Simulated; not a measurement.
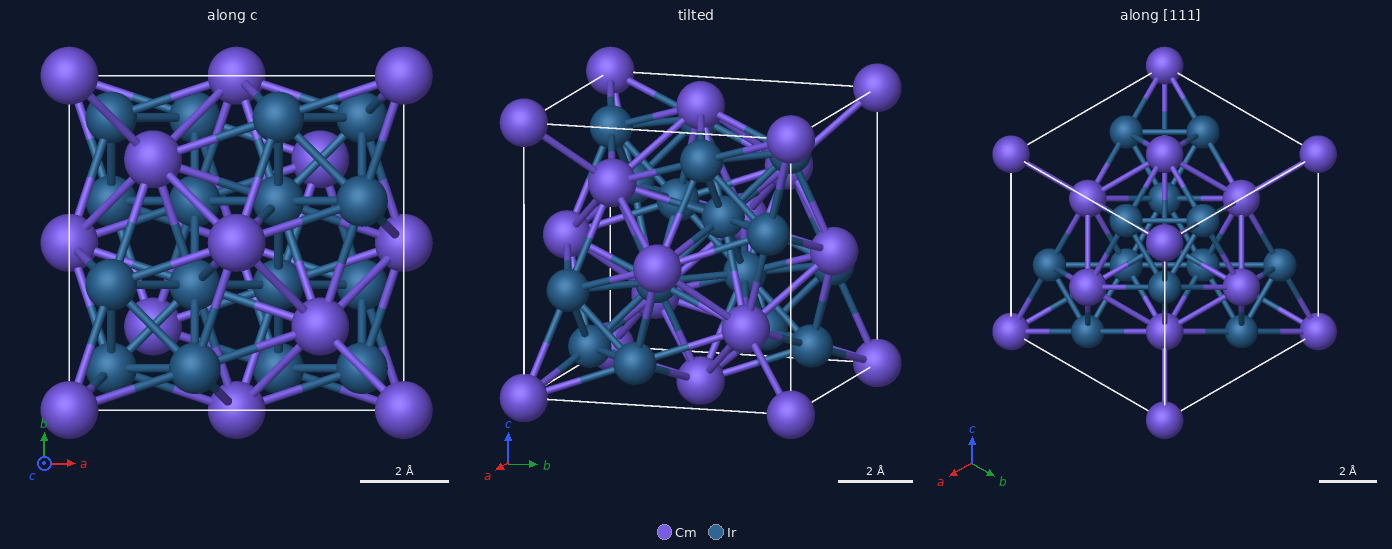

Shown here is a ball-and-stick view of the crystal, taken along the c axis, slightly off an axis and along [111]. Lines trace the edges of the conventional unit cell. Cell: a = 7.626 Å, b = 7.626 Å, c = 7.626 Å, α = 90.00°, β = 90.00°, γ = 90.00°.

Notes on the structure:

- Chemical formula CmIr2.
- The structure has Fd-3m (No. 227) symmetry and a face-centred cubic lattice.
- The structure is of the kind named cubic Laves phase (C15, MgCu₂ type).
- Cell content 8 Cm, 16 Ir; Z = 8.
- Cm bonds to twelve Ir and four Cm (about 3.2 Å to Ir, 3.3 Å to Cm). About every Ir there are six Cm and six Ir (about 3.2 Å to Cm, 2.7 Å to Ir).
- The bonds build a three-dimensional framework.

The structure was taken from a structure type known for this compound. Earlier steps of the study may have refined or changed the cell and positions. It went into a calculation with the program.

At this level of theory the cell isn't at rest (stretched, at -12 GPa), so its distances can differ from those at equilibrium, the more so the softer the solid.

A run of the LDA single point behind this (6 atoms in its input) took 7.2 s (wall time) on 4 threads of Arm Neoverse V2, with a peak memory of 0.69 GiB. The command was `dft run input.yaml --threads 4 --pin off --max-ram 8192MiB --backend cpu --events-out ev --progress --plain --runs-dir out`. The host was shared, and the program was a development build.
